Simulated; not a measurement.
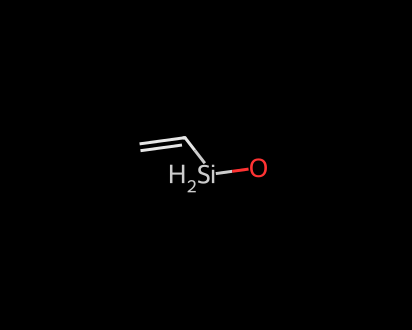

The drawing above gives the connectivity. State: neutral, doublet. Computed geometry: PBE-D4/def2-SVP optimisation. No frequency run is at hand to confirm it as a minimum.

What does the molecule look like in three dimensions?

It has 9 atoms: 2 carbon, 5 hydrogen, 1 oxygen and 1 silicon (C₂H₅OSi). SMILES: `C=C[SiH2][O]`. It has no ring. Among its groups: alkene, Si–H bond, Si–O bond. This geometry has C1 symmetry. It is an open-shell species. Coordination: 2 C trigonal planar; 1 Si tetrahedral.

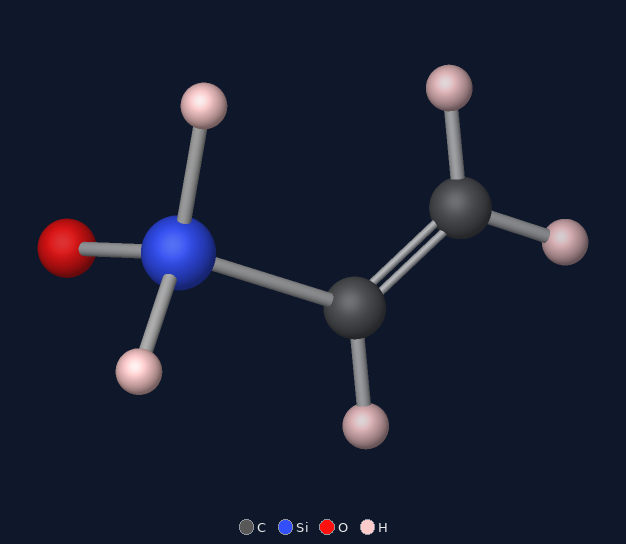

Time and hardware: the calculation behind this (9 atoms in its input) needed 25 s (wall time) on 4 threads of Arm Neoverse V1. The host was shared with other jobs. The program was a development build.
